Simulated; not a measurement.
**C$_{3}$H$_{8}$GeO: density, localisation and related maps**

The calculation's input:

```
basis:
  gaussian:
    orbitals: def2-SVPD
crystal:
  periodic: [false, false, false]
  atoms:
    - {symbol: C, position_ang: [-1.006382, 0.207270, 1.485429]}
    - {symbol: C, position_ang: [0.268431, -0.499401, -0.377982]}
    - {symbol: C, position_ang: [-0.467685, -1.589393, -0.663268]}
    - {symbol: Ge, position_ang: [-0.017544, -2.747490, -2.147661]}
    - {symbol: O, position_ang: [0.085956, 0.396545, 0.611269]}
    - {symbol: H, position_ang: [-0.979995, 1.031930, 2.209452]}
    - {symbol: H, position_ang: [-0.929394, -0.754536, 2.023305]}
    - {symbol: H, position_ang: [-1.966775, 0.229719, 0.940042]}
    - {symbol: H, position_ang: [1.148344, -0.220041, -0.967657]}
    - {symbol: H, position_ang: [-1.340635, -1.839903, -0.054175]}
    - {symbol: H, position_ang: [1.238476, -2.185690, -2.847527]}
    - {symbol: H, position_ang: [-1.174966, -2.821793, -3.169355]}
    - {symbol: H, position_ang: [0.273876, -4.186784, -1.665399]}
hamiltonian:
  xc: pbe0
output: {forces: true, orbitals: {seedname: orbitals}}
```

Launched as:

```sh
dft run input.yaml --threads 2 --pin off --max-ram 5220MiB --events-out events.jsonl --progress --plain --runs-dir runs
```

Geometry: B3LYP-D3(BJ)/def2-SVP.

All numbers below come from isolated molecule in a Gaussian basis; Kohn-Sham density functional theory, functional PBE0.

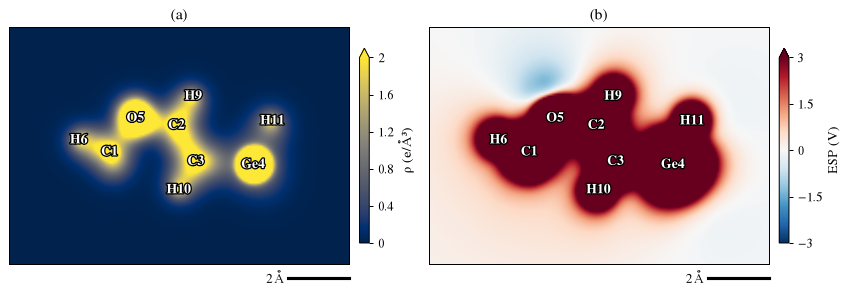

Figure 1. (a) electron density; (b) molecular electrostatic potential on the plane of atoms C2, C3 and H10.

What does the map show?

Atoms in the plane: C, Ge, O and H.
C–C (1.35 Å): ρ at the midpoint is about 2.2 e/Å³.
C–O (1.35 Å): the density is about 2.4 e/Å³ at the midpoint, with its minimum of 2 e/Å³ about 0.5 Å from C.
C–Ge (1.94 Å): ρ at the midpoint is about 0.89 e/Å³.
C–H (1.09 Å): ρ at the midpoint is about 1.9 e/Å³.
C–O (1.41 Å): the density is about 2 e/Å³ at the midpoint, with its minimum of 1.7 e/Å³ about 0.5 Å from C.
In this plane, outside the dense part of the molecule, the potential is most negative (−1.3 V) near O5.

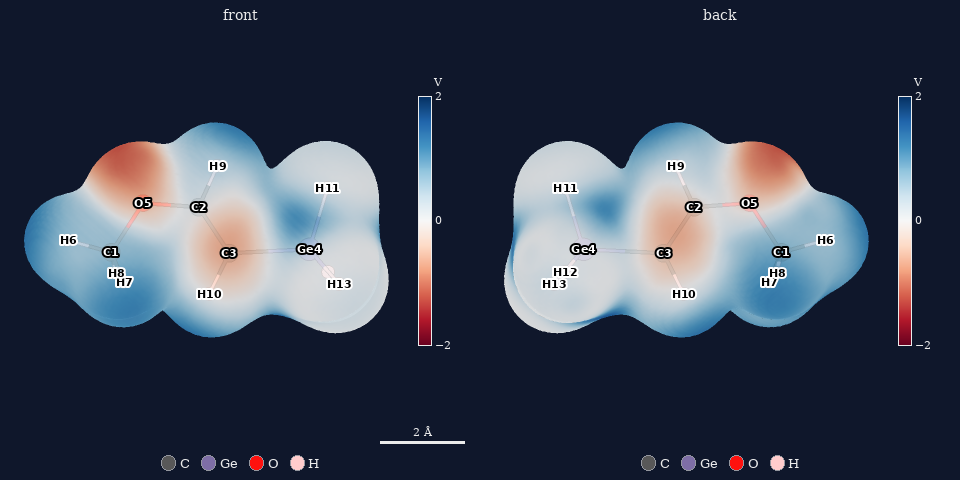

Figure 2. The molecular electrostatic potential painted on the density surface at 0.004 e/bohr³, seen from the front and from behind; red is negative and blue positive.

Describe the electrostatic potential map.

The most negative region (about −1.2 V) lies over O5, the most positive (about +1.5 V) over Ge4. O5 is a likely acceptor of a hydrogen bond.

How polar is the molecule by this calculation?

Its dipole moment is 1.53 D.

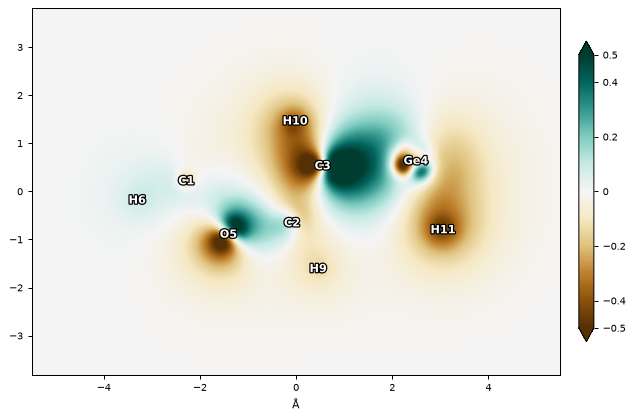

Figure 3. The HOMO−1 on the plane of atoms C3, Ge4 and H11 (values in Å⁻³ᐟ²; the overall sign is arbitrary).

Where does this orbital lie, and at what energy?

Its weight (Hirshfeld) is mainly on C3 (about 35 %), Ge4 (about 30 %), H11 (about 10 %), O5 (about 10 %) and H10 (about 5 %). Its energy is −9.16 eV.

Timing: the run behind this (13 atoms in its input) took 5.1 s of wall time on 2 threads of Intel Xeon 6975P-C (Granite Rapids). The host was shared with other jobs. The program was a development build.
